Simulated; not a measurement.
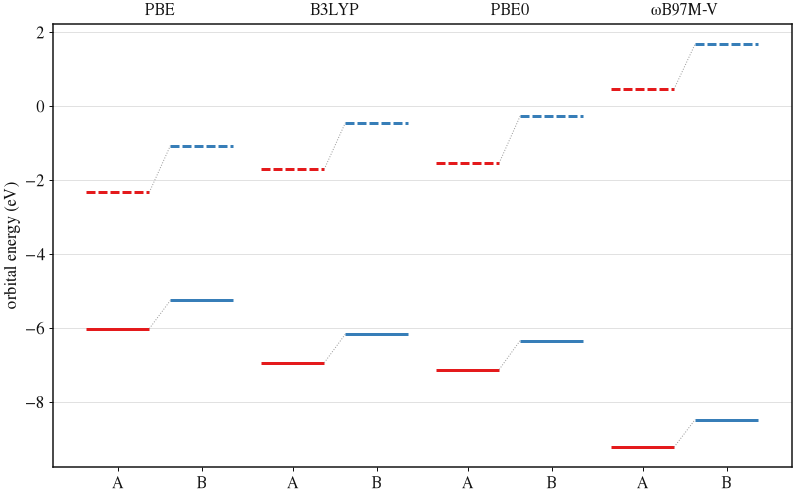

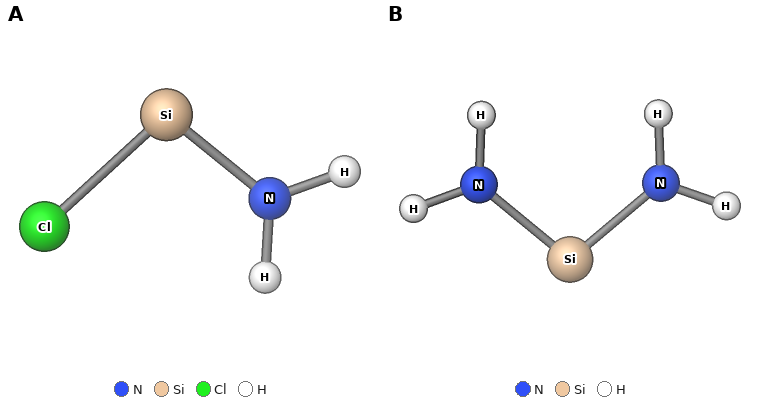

One change: A, SiNH₂Cl (SMILES N[Si]Cl), becomes B, SiN₂H₄ (SMILES N[Si]N). Cl on Si is replaced by NH₂. HOMO (solid) and LUMO (dashed) computed in def2-TZVPP at PBE0-D4/def2-TZVP geometries, both minima by their frequencies, gas phase. Empty levels above zero depend strongly on the basis.

What does the change do to HOMO and LUMO?

PBE: the HOMO rises by 0.76 eV, the LUMO rises by 1.26 eV, and the separation goes from 3.69 to 4.18 eV. B3LYP: the HOMO rises by 0.77 eV, the LUMO rises by 1.25 eV, and the separation goes from 5.23 to 5.72 eV. PBE0: the HOMO rises by 0.78 eV, the LUMO rises by 1.27 eV, and the separation goes from 5.59 to 6.07 eV. ωB97M-V: the HOMO rises by 0.75 eV, the LUMO rises by 1.21 eV, and the separation goes from 9.69 to 10.16 eV.

Do the functionals agree on the effect?

They agree on the direction for both levels; the HOMO shift lies between 0.75 and 0.78 eV and the LUMO shift between 1.21 and 1.27 eV, while the separations themselves differ by up to 6.0 eV between functionals.
